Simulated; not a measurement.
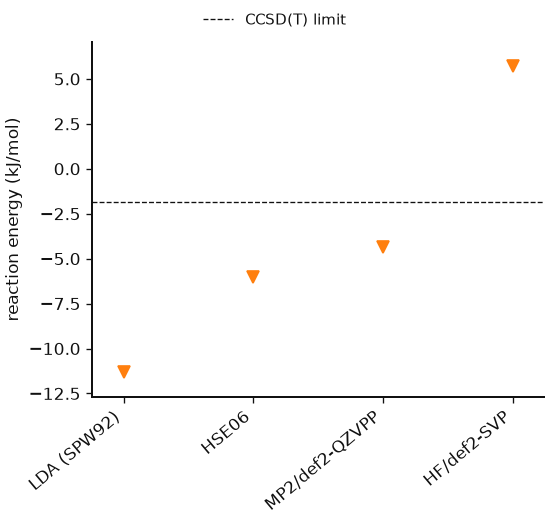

Electronic reaction energy of B₂SiH₆O (BO[SiH2]B) + CH₅NSi (C1N[SiH2]1) → CH₆BNSi (BN1C[SiH2]1) + BSiH₅O (B[SiH2]O) (SMILES in brackets) at several levels (functionals in def2-TZVPP unless a basis is named), isolated molecules at PBE0-D4 triple-zeta geometries, minima by their frequencies, no zero-point or thermal terms. The line is frozen-core CCSD(T) at the basis limit (MP2 extrapolated from triple and quadruple zeta, plus CCSD(T) less MP2 in a smaller set). The distance of MP2/def2-QZVPP and HF/def2-SVP to the limit includes basis error.

What range do the values span, the line included?

From −11.3 kJ/mol (LDA (SPW92)) to 5.7 kJ/mol (HF/def2-SVP).

What do zero-point energy and temperature add?

Zero-point change −0.8 kJ/mol; at 298.15 K and 1 bar the CCSD(T) limit plus thermal terms gives an enthalpy of reaction of −2.6 and a free energy of −1.8 kJ/mol (harmonic PBE0-D4 modes, ideal gas).

Known limits of this run: one conformer of each flexible molecule.
